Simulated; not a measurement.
## Single-point calculation, with input and output: Mo

- system: Mo (Pm-3m, 1 atom in the cell)
- method: DFT, LDA, all-electron LAPW

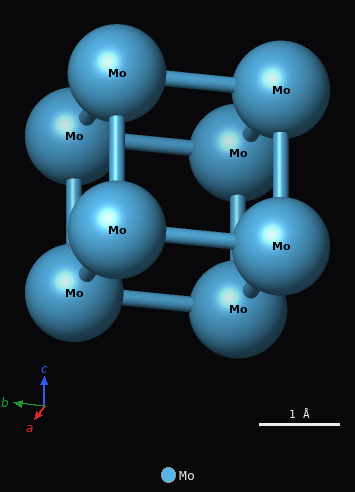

**Figure 1.** The structure (ball-and-stick view of the cell of the calculation, seen at an oblique angle). An atom can appear more than once, as a periodic image. Near neighbours in the periodic cell (some may lie outside the picture): Mo has 6 Mo at 2.13 Å.

## Input file
```yaml
crystal:
  lattice:
    - [2.1305435277, 0.0, 0.0]
    - [0.0, 2.1305435277, 0.0]
    - [0.0, 0.0, 2.1305435277]
  atoms:
    - { symbol: Mo, position: [0.0, 0.0, 0.0] }
kpoints:
  mp-grid: { grid: [17, 17, 17] }
scf:
  occupations: { method: fermi_dirac, width: 0.05 }
  max_iter: 100
hamiltonian:
  xc: lda
  pseudopotentials: { kind: all_electron, lapw: { basis_error: 0.001 } }
output:
  forces: true
  stress: true
  eigenvalues: true
  populations: true
```

Run on 1 thread of Arm Neoverse V1, 112 GiB of memory available, shared host.

Launch command:
```bash
dft run input.yaml --threads 1 --pin off --max-ram 2048MiB --backend cpu --events-out ev --progress --plain --runs-dir out
```

## Output
```
Error: YAML parse error: error: line 9 column 3: unknown field `mp-grid`, expected one of mp_grid, list, band_path, initial_grid, further_shifts
  --> <input>:9:3
   |
 7 |     - { symbol: Mo, position: [0.0, 0.0, 0.0] }
 8 | kpoints:
 9 |   mp-grid: { grid: [17, 17, 17] }
   |   ^ unknown field `mp-grid`, expected one of mp_grid, list, band_path, initial_grid, further_shifts
10 | scf:
11 |   occupations: { method: fermi_dirac, width: 0.05 }
   |
```

## Outcome

```json
{"quantity": "outcome", "value": "refused by the program"}
{"quantity": "space group (tolerance 0.01 Å)", "value": "Pm-3m (221)"}
```

This input holds a deliberate fault: a misspelt key (`kpoints.mp_grid`). The program refused the input: “YAML parse error: error: line 9 column 3: unknown field `mp-grid`, expected one of mp_grid, list, band_path, initial_grid, further_shifts --> <input>:9:3 | 7 | - { symbol: Mo, position: [0.0, 0.0, 0.0] } 8 | kpoints: 9 | mp-grid: { grid: [17, 17, 17] } | ^ unknown field `mp-grid`, expected one of mp_grid, list, …”

Run time: the run behind this lasted 0.02 s of wall time on one thread of Arm Neoverse V1. The machine was shared, so the time is rough. The program was a development build.
